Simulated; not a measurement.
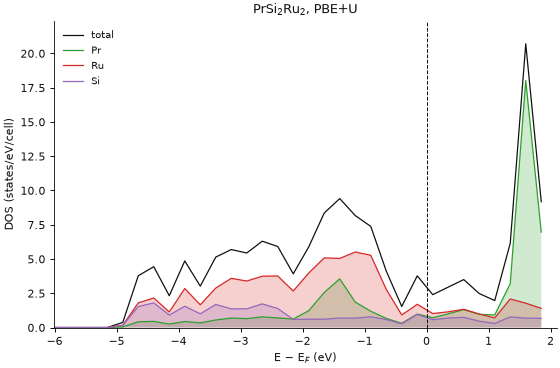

Density of states. Energies are counted from the Fermi level. The partial curves are projected on Löwdin-orthogonalised atomic shells.

The input:

```
crystal:
  lattice:
    - [-0.002524, 4.343927, -0.002722]
    - [4.333959, -0.002524, 0.004873]
    - [2.160095, 2.173842, -5.003983]
  atoms:
    - { symbol: Si, position: [0.390771, 0.377211, 0.23675] }
    - { symbol: Si, position: [0.608718, 0.632271, 0.699725] }
    - { symbol: Ru, position: [0.653672, 0.260232, 0.55762] }
    - { symbol: Ru, position: [0.204891, 0.805913, 0.50254] }
    - { symbol: Pr, position: [0.012655, 0.924176, 0.97268] }
kpoints:
  mp_grid: { grid: [5, 5, 4], shift: [0.0, 0.5, 0.5] }
magnetization:
  spin_polarized: false
scf:
  occupations: { method: fermi_dirac }
  lower_state_search: "off"
  max_iter: 200
hamiltonian:
  pseudopotentials: { kind: paw }
  xc: pbe
  hubbard:
    projectors: all-electron-ortho-atomic
    sites: [{ species: Pr, l: f, u_eff: 3.73 }]
basis:
  ecutwfc: 420
  fft_grid_basis: typed
output:
  forces: true
  stress: true
  eigenvalues: true
  populations: true
  elf: true
  write_potential: true
  volumetric_format: npy
  dos:
    e_range: [-12, 8]
    de: 0.05
    projected: { site_lists: { Pr: [Pr], Ru: [Ru], Si: [Si] } }
checkpoint:
  read: saved_state
```

> Metal or insulator, and how many states lie at the Fermi level?

It is a metal. The density of states at the Fermi level is about 3.1 per eV and cell (mean within 0.25 eV), or 0.62 per atom.

> Where is the tallest peak in the window, and which states make it?

The tallest peak in the window is at 1.6 eV; by projected weight it is Pr (90 %).

> What carries the states at the Fermi level?

By projected weight, the states within 0.3 eV of the Fermi level are Ru (45 %), Pr (30 %) and Si (25 %).

The open f shell carries no moment in this run, so this isn't likely the ground state. This magnetic state lies 288 meV an atom above the lowest one found. The structure was built from a prototype or by substitution, so it need not be a known phase. The atoms aren't at rest in this cell (largest force 6.1 eV/Å), so the relaxed material can differ. Spin-orbit coupling is left out, which matters for Pr.

Timing: the run behind this (5 atoms in its input) took 5.4 min on one thread (processor not recorded). The program was a development build.
